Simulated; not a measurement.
# Eu in [Kr] 4d10 4f7 5s1.75 5p6 6s2 6p0.25: an all-electron calculation

What are the levels of neutral europium, how large are its shells, and how does its energy divide?

Method: non-relativistic Kohn-Sham, SOGGA, spin-polarised, spherical densities, point nucleus; open shells are filled with parallel spins first. Code: a radial shooting solver on a logarithmic mesh, Libxc functionals.

### Step 1. What is computed

```
element       : europium (Z = 63)
charge        : 0
electrons     : 63
configuration : [Kr] 4d10 4f7 5s1.75 5p6 6s2 6p0.25
```

In the logs a row gives level, spin channel, occupation and eigenvalue; Etot, Ekin, Encl (electron-nucleus), Eh (Hartree) and Exc are energies, all in hartree; err is the last residual, it the number of iterations.

### Step 2. Self-consistent calculation

Settings of this run:

```text
Z 63
configuration [Kr] 4d10 4f7 5s1.75 5p6 6s2 6p0.25 5d0 7s0 5f0 7p0
relativity non-relativistic
functional sogga,pbe
spin polarised
nucleus point
```

The program printed:

```text
1s      1   1.0000       -1673.15480953
2s      1   1.0000        -265.31692456
2p      1   3.0000        -252.21996018
3s      1   1.0000         -58.16245215
3p      1   3.0000         -52.35142972
3d      1   5.0000         -41.51073889
4s      1   1.0000         -11.41536131
4p      1   3.0000          -9.16438420
4d      1   5.0000          -5.16223173
4f      1   7.0000          -0.34978631
5s      1   1.0000          -1.53698294
5p      1   3.0000          -0.93393804
6s      1   1.0000          -0.14378430
6p      1   0.2500          -0.06098214
5d      1   0.0000          -0.12245928
7s      1   0.0000          -0.00718074
5f      1   0.0000           0.00026216
7p      1   0.0000           0.00009572
1s      2   1.0000       -1673.15395188
2s      2   1.0000        -265.31289154
2p      2   3.0000        -252.21739525
3s      2   1.0000         -58.05249361
3p      2   3.0000         -52.25090690
3d      2   5.0000         -41.43743846
4s      2   1.0000         -11.19977572
4p      2   3.0000          -8.94905867
4d      2   5.0000          -4.94765466
4f      2   0.0000          -0.15838107
5s      2   0.7500          -1.42781420
5p      2   3.0000          -0.84745893
6s      2   1.0000          -0.13118102
6p      2   0.0000          -0.05184487
5d      2   0.0000          -0.09170579
7s      2   0.0000          -0.00237743
5f      2   0.0000           0.00026516
7p      2   0.0000           0.00010187
Etot -10422.290416023725
Ekin 10419.136785373268
Encl -24734.0479734186
Eh 4121.95460947963
Exc -229.3338374580212
err 1.2040461388319456e-08
it 14
```

### Step 3. Orbitals and density

Radial moments (bohr):

```csv
level,occupation,energy (eV),<r>,outermost maximum (interpolated),90 % within,nodes
1s up,1,-45529,0.02409,0.0160,0.0428,0
1s down,1,-45529,0.02409,0.0160,0.0428,0
2s up,1,-7219.6,0.1026,0.0876,0.157,1
2s down,1,-7219.5,0.1026,0.0876,0.157,1
2p up,3,-6863.3,0.08707,0.0682,0.141,0
2p down,3,-6863.2,0.08707,0.0682,0.141,0
3s up,1,-1582.7,0.2657,0.244,0.388,2
3s down,1,-1579.7,0.2655,0.244,0.388,2
3p up,3,-1424.6,0.2554,0.232,0.381,1
3p down,3,-1421.8,0.2552,0.231,0.381,1
3d up,5,-1129.6,0.2271,0.185,0.353,0
3d down,5,-1127.6,0.2267,0.185,0.353,0
4s up,1,-310.63,0.6008,0.559,0.862,3
4s down,1,-304.76,0.6009,0.559,0.862,3
4p up,3,-249.38,0.6158,0.565,0.895,2
4p down,3,-243.52,0.6160,0.565,0.895,2
4d up,5,-140.47,0.6548,0.574,0.984,1
4d down,5,-134.63,0.6557,0.574,0.986,1
5s up,1,-41.823,1.458,1.31,2.10,4
5s down,0.75,-38.853,1.489,1.33,2.15,4
5p up,3,-25.414,1.643,1.43,2.41,3
5p down,3,-23.061,1.691,1.46,2.48,3
4f up,7,-9.518,0.8884,0.580,1.53,0
4f down,0,-4.310,0.9575,0.583,1.69,0
6s up,1,-3.913,4.342,3.76,6.35,5
6s down,1,-3.570,4.453,3.86,6.52,5
5d up,0,-3.332,2.785,1.97,4.56,2
5d down,0,-2.495,3.053,2.09,5.03,2
6p up,0.25,-1.659,5.626,4.73,8.40,4
6p down,0,-1.411,5.800,4.85,8.66,4
```

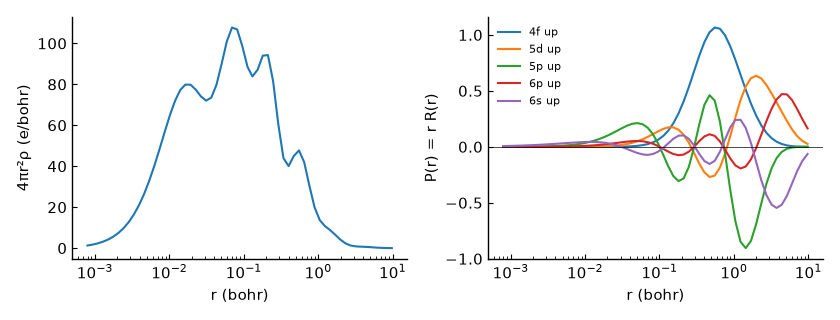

Left: shells in the radial density. Right: radial functions of the outer levels.

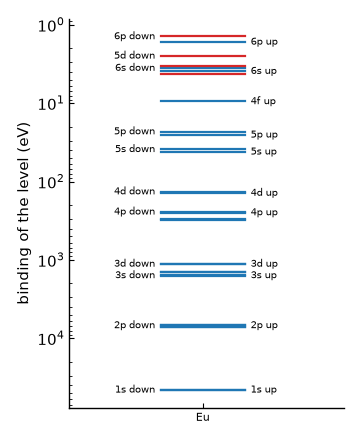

Level scheme on a logarithmic scale; filled levels blue, empty ones red.

Radial Coulomb (F) and exchange (G) integrals, eV:

```csv
integral,shells,value
F0,"6p, 6p",4.376
F2,"6p, 6p",2.361
F0,"6p, 6s",4.872
G1,"6p, 6s",3.062
F0,"6p, 4f",5.766
F2,"6p, 4f",0.522
G2,"6p, 4f",0.126
G4,"6p, 4f",0.113
F0,"6p, 5p",5.610
F2,"6p, 5p",1.033
```

X-ray form factor f at sin θ/λ (1/Å): 0.05: 61.48, 0.15: 54.97, 0.25: 48.24, 0.4: 39.27, 0.6: 30.67, 1: 20.19, 1.5: 14.65.

### Step 4. What came out

```
                        quantity                   value
                    total energy     -10422.2904 hartree
exchange-correlation share of it                  2.20 %
                            −T/E                  0.9997
          highest occupied level        6p up, -1.659 eV
    most extended occupied level  6p up, <r> = 5.63 bohr
 radius at density 0.001 e/bohr³               5.49 bohr
    maxima of the radial density                       4
```

What this shows: The radial density shows 4 maxima for 6 occupied principal shells; where shells overlap, one shows as a shoulder or not at all. The ratio −T/E is 0.9997; for a non-relativistic Coulomb system it is 1 up to the kinetic part of correlation. This is not the tabulated ground configuration, so its levels and sizes aren't those of the ground state, and no measured value stands beside it.

Time and hardware: the run behind this took 0.36 s on one thread (processor not recorded).
